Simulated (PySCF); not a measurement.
Geometry relaxation, with input and output: C3H6B3MoN3O3

C3H6B3MoN3O3 (Mo(borazine)(CO)3), computed with PBE0-D3(BJ)/def2-SVP geometry optimisation, gas phase (PySCF 2.14.0).

It belongs to a series of runs on one base structure; here: arene: C6H6 to borazine.

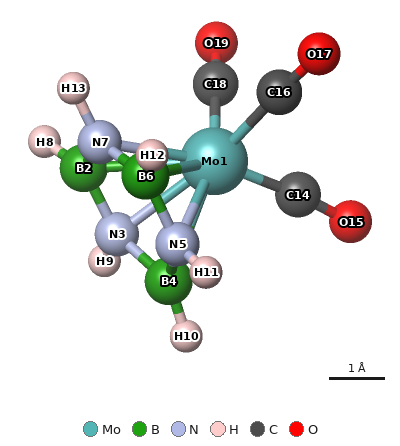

The structure as given in the input (ball-and-stick view, seen at a tilt; atoms are numbered from 1 in the order of the input). Sticks mark near contacts.

### The input
```
{"job": {"xc": "PBE0", "basis": "def2-SVP", "d3": "d3bj", "grid": 1, "maxiter": 30, "shake": 0.03, "kind": "geom"}, "charge": 0, "multiplicity": 1}
Mo     0.073340    -0.043840    -0.716430
B     -1.229040    -0.907410     1.094980
N      0.049280    -1.458520     1.081850
B      1.407660    -0.657440     1.142530
N      1.120550     0.737490     1.192820
B     -0.164360     1.416030     1.215220
N     -1.267280     0.530230     1.175080
H     -2.125400    -1.557800     1.133190
H      0.196140    -2.443050     1.152120
H      2.364200    -1.167160     1.271370
H      1.928000     1.329730     1.321500
H     -0.244350     2.567770     1.386280
H     -2.299730     0.989450     1.179710
C      1.350320    -0.528210    -1.909700
O      2.233230    -0.916750    -2.620760
C     -0.115450     1.624720    -1.837100
O     -0.186990     2.559380    -2.512210
C     -1.220070    -0.768570    -1.966250
O     -1.932820    -1.312600    -2.699580
```

The first line tells a small driver script what to run in PySCF; the rest is the geometry in Å.

Hardware: 1 CPU thread, shared host.

Command:
```bash
OMP_NUM_THREADS=1 python <driver script> task.json out
```

### What the program printed
```
step   0  E = -649.81324620  max force = 0.110084
step   1  E = -649.86108498  max force = 0.030453
step   2  E = -649.86500487  max force = 0.009802
step   3  E = -649.86625024  max force = 0.005405
step   4  E = -649.86678756  max force = 0.001808
step   5  E = -649.86691272  max force = 0.001339
step   6  E = -649.86698462  max force = 0.001135
step   7  E = -649.86701406  max force = 0.000946
step   8  E = -649.86704246  max force = 0.001559
step   9  E = -649.86705390  max force = 0.001693
step  10  E = -649.86706608  max force = 0.001111
step  11  E = -649.86708486  max force = 0.000489
step  12  E = -649.86709140  max force = 0.000293
optimisation converged
```

### Trajectory as extended XYZ (Å, eV, eV/Å), 6 of the 13 frames kept, from step=0 to step=12
```
19
Properties=species:S:1:pos:R:3:forces:R:3 step=0 energy=-17682.31908
Mo    0.0733   -0.0438   -0.7164   -3.5515   3.8889   0.5572
B    -1.2290   -0.9074    1.0950    0.7374   1.3876   0.5199
N     0.0493   -1.4585    1.0818    4.2845   0.7103   0.3335
B     1.4077   -0.6574    1.1425   -5.6607  -0.0492  -0.0380
N     1.1205    0.7375    1.1928    0.8329   0.4607   0.3991
B    -0.1644    1.4160    1.2152    0.6932  -0.5752   0.2733
N    -1.2673    0.5302    1.1751   -4.4346   1.3948  -0.1440
H    -2.1254   -1.5578    1.1332   -2.4564  -1.4849   0.0361
H     0.1961   -2.4430    1.1521   -0.1844  -0.8461  -0.2795
H     2.3642   -1.1672    1.2714    3.0527  -1.4790   0.3066
H     1.9280    1.3297    1.3215    0.2388   0.2969  -0.2948
H    -0.2444    2.5678    1.3863   -0.0819   0.8787  -0.0083
H    -2.2997    0.9895    1.1797    3.4122  -1.4609  -0.1580
C     1.3503   -0.5282   -1.9097    5.2634  -2.8625  -3.6051
O     2.2332   -0.9167   -2.6208   -2.4730   1.3308   1.6178
C    -0.1154    1.6247   -1.8371    0.5744  -0.0969   0.2079
O    -0.1870    2.5594   -2.5122   -0.1431  -0.5760   0.4380
C    -1.2201   -0.7686   -1.9663   -0.2608  -1.5999  -0.4332
O    -1.9328   -1.3126   -2.6996    0.1568   0.6821   0.2714
19
Properties=species:S:1:pos:R:3:forces:R:3 step=2 energy=-17683.72751
Mo    0.0388   -0.0040   -0.7179   -0.4905   0.5040  -0.4488
B    -1.2384   -0.9036    1.1435   -0.1088  -0.0768   0.0005
N     0.1001   -1.4507    1.1183    0.3211  -0.0035   0.2408
B     1.3271   -0.6726    1.1809    0.1032  -0.3184   0.2994
N     1.1415    0.7620    1.2026   -0.0461   0.0415   0.1969
B    -0.1503    1.4378    1.2240    0.3204  -0.0337   0.0990
N    -1.2921    0.5501    1.1704    0.0189  -0.2706  -0.0565
H    -2.2209   -1.6024    1.1802    0.0812   0.1332  -0.0131
H     0.2376   -2.4560    1.1278   -0.2144  -0.0013  -0.1630
H     2.3853   -1.2366    1.2986    0.0221   0.2191  -0.0805
H     1.9706    1.3447    1.2568   -0.0101  -0.0186  -0.1480
H    -0.2294    2.6303    1.3566   -0.0884  -0.0503  -0.0783
H    -2.2142    0.9677    1.1358   -0.0361   0.0775  -0.0616
C     1.4404   -0.5767   -1.9634   -0.2601   0.0865   0.4305
O     2.2598   -0.9009   -2.7016    0.2516  -0.1154  -0.2720
C    -0.1316    1.6153   -1.8053    0.1102  -0.1425  -0.0184
O    -0.2542    2.5603   -2.4542   -0.0203   0.0723   0.0282
C    -1.2413   -0.8054   -1.9627    0.1710  -0.0860   0.1278
O    -1.9917   -1.2659   -2.7058   -0.1251  -0.0171  -0.0827
19
Properties=species:S:1:pos:R:3:forces:R:3 step=5 energy=-17683.77942
Mo    0.0037    0.0214   -0.7215    0.0460  -0.0436  -0.0161
B    -1.2159   -0.9118    1.1569    0.0356  -0.0012  -0.0225
N     0.1251   -1.4686    1.1205   -0.0474   0.0002   0.0421
B     1.3545   -0.7034    1.1870   -0.0111   0.0194  -0.0658
N     1.1692    0.7344    1.2111    0.0063  -0.0117   0.0519
B    -0.1109    1.4168    1.2495   -0.0320  -0.0103  -0.0124
N    -1.2645    0.5364    1.1925    0.0082   0.0489   0.0689
H    -2.2025   -1.5929    1.1853   -0.0103  -0.0253  -0.0062
H     0.2049   -2.4766    1.0426    0.0176  -0.0036  -0.0155
H     2.4384   -1.2169    1.2321    0.0037  -0.0078  -0.0030
H     2.0028    1.3119    1.1933    0.0059  -0.0012  -0.0091
H    -0.2079    2.6083    1.3531    0.0006   0.0068  -0.0031
H    -2.1793    0.9734    1.1528    0.0112  -0.0100   0.0099
C     1.3972   -0.5649   -1.9618    0.0064  -0.0109  -0.0475
O     2.2121   -0.9079   -2.7031   -0.0123   0.0034   0.0412
C    -0.1603    1.6438   -1.7901   -0.0265   0.0337   0.0043
O    -0.2765    2.6147   -2.4029    0.0140  -0.0074  -0.0178
C    -1.2901   -0.7839   -1.9438   -0.0355   0.0408  -0.0117
O    -2.0627   -1.2408   -2.6689    0.0197  -0.0204   0.0123
19
Properties=species:S:1:pos:R:3:forces:R:3 step=7 energy=-17683.78218
Mo   -0.0136    0.0359   -0.7230   -0.0426   0.0427   0.0467
B    -1.1987   -0.9197    1.1675   -0.0319   0.0175   0.0101
N     0.1373   -1.4802    1.0993    0.0122  -0.0106  -0.0170
B     1.3701   -0.7180    1.1476   -0.0182   0.0138  -0.0358
N     1.1893    0.7189    1.2052   -0.0049   0.0266  -0.0207
B    -0.0880    1.4051    1.2749    0.0033  -0.0062   0.0078
N    -1.2432    0.5285    1.2360    0.0079  -0.0179  -0.0096
H    -2.1858   -1.6016    1.1988   -0.0018  -0.0005  -0.0027
H     0.2097   -2.4863    0.9919    0.0305   0.0050   0.0049
H     2.4548   -1.2294    1.1568    0.0152  -0.0344  -0.0023
H     2.0246    1.2936    1.1702   -0.0031  -0.0045   0.0057
H    -0.1836    2.5961    1.3891    0.0186  -0.0021   0.0048
H    -2.1570    0.9683    1.2228   -0.0090  -0.0073   0.0023
C     1.3609   -0.5483   -1.9834    0.0242  -0.0263   0.0148
O     2.1765   -0.8981   -2.7207   -0.0277   0.0174  -0.0004
C    -0.1862    1.6675   -1.7783    0.0386  -0.0081  -0.0081
O    -0.2950    2.6372   -2.3937   -0.0191   0.0217  -0.0070
C    -1.3292   -0.7540   -1.9314    0.0191  -0.0486   0.0098
O    -2.1056   -1.2220   -2.6451   -0.0113   0.0219  -0.0034
19
Properties=species:S:1:pos:R:3:forces:R:3 step=10 energy=-17683.78360
Mo   -0.0604    0.0703   -0.7122   -0.0212  -0.0060   0.0434
B    -1.1467   -0.9473    1.2011    0.0092  -0.0249   0.0128
N     0.1803   -1.5100    1.0338    0.0135   0.0075  -0.0324
B     1.4186   -0.7545    1.0235    0.0333  -0.0125   0.0289
N     1.2525    0.6801    1.1629   -0.0008  -0.0135  -0.0538
B    -0.0135    1.3666    1.3376    0.0094   0.0057   0.0239
N    -1.1751    0.4972    1.3364   -0.0152  -0.0061  -0.0571
H    -2.1354   -1.6266    1.2520    0.0058   0.0176   0.0136
H     0.2491   -2.5090    0.8725   -0.0199  -0.0039   0.0116
H     2.4962   -1.2787    0.9379   -0.0174   0.0173   0.0008
H     2.0876    1.2517    1.0934   -0.0014   0.0080   0.0126
H    -0.0892    2.5538    1.4981   -0.0039  -0.0040   0.0112
H    -2.0867    0.9383    1.3933    0.0045   0.0106   0.0058
C     1.2530   -0.4988   -2.0395   -0.0072   0.0177   0.0163
O     2.0368   -0.8416   -2.8130    0.0125  -0.0093  -0.0232
C    -0.2632    1.7272   -1.7272   -0.0025  -0.0088  -0.0169
O    -0.3910    2.7057   -2.3246    0.0007   0.0041   0.0099
C    -1.4334   -0.6908   -1.8763    0.0061  -0.0045  -0.0072
O    -2.2423   -1.1402   -2.5651   -0.0055   0.0052  -0.0004
19
Properties=species:S:1:pos:R:3:forces:R:3 step=12 energy=-17683.78429
Mo   -0.0542    0.0636   -0.7135    0.0052  -0.0151  -0.0111
B    -1.1527   -0.9444    1.1985    0.0105  -0.0024   0.0013
N     0.1762   -1.5061    1.0428    0.0047   0.0033  -0.0019
B     1.4144   -0.7499    1.0405   -0.0061  -0.0038   0.0030
N     1.2441    0.6854    1.1644    0.0051  -0.0008  -0.0088
B    -0.0236    1.3712    1.3288    0.0002   0.0021   0.0044
N    -1.1851    0.5013    1.3173    0.0001   0.0045  -0.0090
H    -2.1411   -1.6225    1.2536   -0.0032  -0.0026   0.0049
H     0.2451   -2.5072    0.8951   -0.0073  -0.0018   0.0021
H     2.4927   -1.2722    0.9694    0.0040   0.0033  -0.0003
H     2.0786    1.2590    1.1038    0.0002   0.0007   0.0033
H    -0.1016    2.5581    1.4888   -0.0030   0.0004   0.0040
H    -2.0967    0.9432    1.3653    0.0002   0.0018   0.0063
C     1.2675   -0.5050   -2.0338   -0.0032   0.0017  -0.0074
O     2.0522   -0.8463   -2.8075   -0.0005   0.0001   0.0050
C    -0.2540    1.7170   -1.7341   -0.0078   0.0033   0.0084
O    -0.3811    2.6967   -2.3299    0.0030  -0.0030  -0.0028
C    -1.4187   -0.7013   -1.8853   -0.0040   0.0129  -0.0016
O    -2.2248   -1.1473   -2.5796    0.0018  -0.0045   0.0002
```

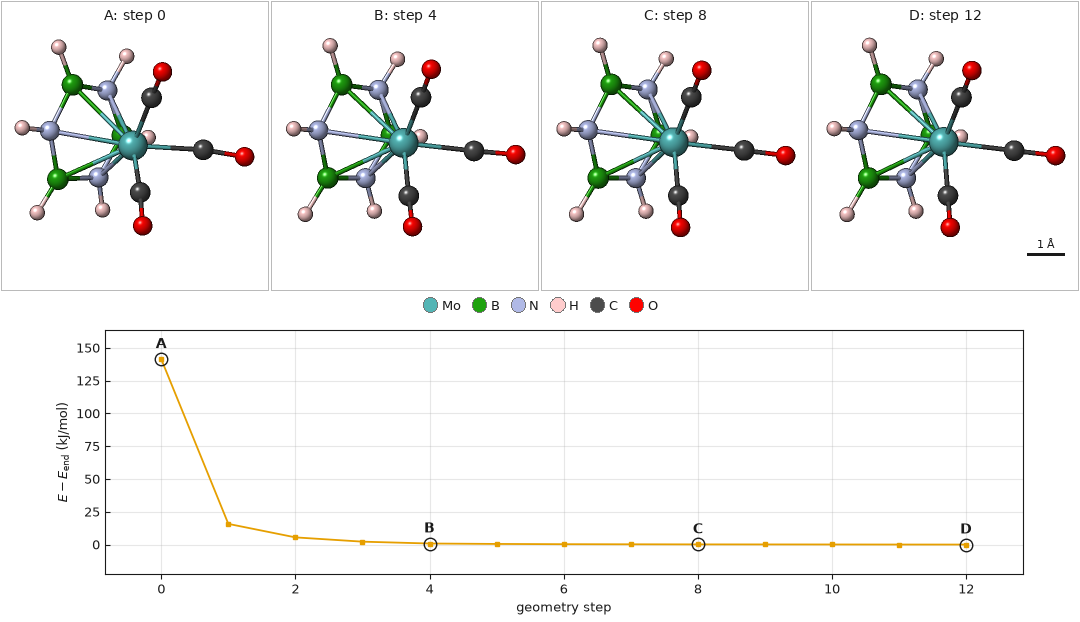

Frames of the relaxation (ball-and-stick view, seen at a tilt) above the curves, on which the letters mark them (steps are counted from 0).

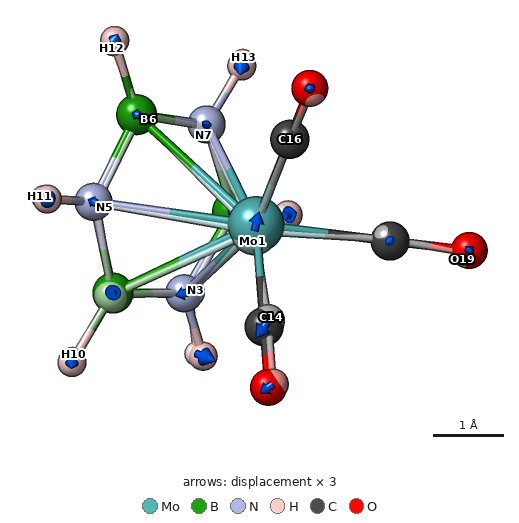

Start (faint) and end (solid) with the displacements as blue arrows, magnified 3 times (ball-and-stick view, seen at a tilt). The two geometries are laid on each other by the best rigid fit. After 12 geometry steps the energy has fallen by 141.4 kJ/mol. The largest force component goes from 5.7 to 0.015 eV/Å. H9 moves most after the best rigid fit: 0.12 Å. By element the largest moves are H 0.12 Å, C 0.11 Å, Mo 0.10 Å, B 0.09 Å, O 0.08 Å, N 0.07 Å. Distances before and after: Mo1–C14 1.814 → 1.953 Å, N3–B4 1.578 → 1.451 Å, N7–H13 1.130 → 1.014 Å, B4–H10 1.092 → 1.200 Å. Among the angles that change: Mo1–N3–H9 131.6° → 123.6°, N5–B4–H10 129.0° → 122.8°, Mo1–C18–O19 173.7° → 179.7°. (Atoms are counted from 1 in the order of the input.)

### Summary

| quantity | value |
| --- | --- |
| outcome | converged |
| total energy | −649.867091 hartree |
| dipole moment | 6.06 D |
| wall time | 4.5 min |
| peak memory | 1.6 GiB |

### Remarks

The run takes a singlet; with an open-shell metal another spin state may lie lower.

Hardware: one thread of AMD EPYC 9R45. The machine was shared with other jobs.
